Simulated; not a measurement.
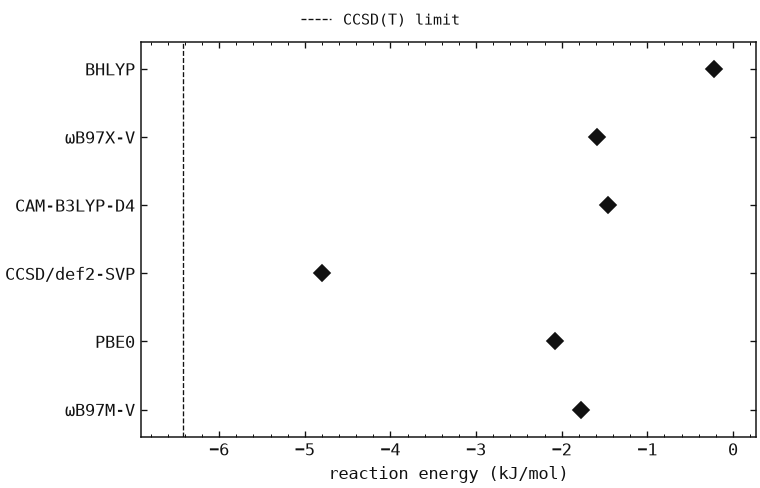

Electronic reaction energy of CH₃FO₃ (OC(O)(O)F) + H₂O (O) → CH₄O₄ (OC(O)(O)O) + HF (F) (SMILES in brackets) at several levels (functionals in def2-TZVPP unless a basis is named), isolated molecules at PBE0-D4 triple-zeta geometries, minima by their frequencies, no zero-point or thermal terms. The line is frozen-core CCSD(T) at the basis limit (MP2 extrapolated from triple and quadruple zeta, plus CCSD(T) less MP2 in a smaller set). No dispersion term is added to BHLYP and PBE0. The distance of CCSD/def2-SVP to the limit includes basis error.

What do zero-point energy and temperature add?

Zero-point change 0.6 kJ/mol; at 298.15 K and 1 bar the CCSD(T) limit plus thermal terms gives an enthalpy of reaction of −6.1 and a free energy of −1.0 kJ/mol (harmonic PBE0-D4 modes, ideal gas).

Which level comes closest to the line (CCSD(T) limit), and which misses most?

Closest CCSD/def2-SVP (−4.8 kJ/mol), against −6.4 kJ/mol; farthest BHLYP (−0.2 kJ/mol).
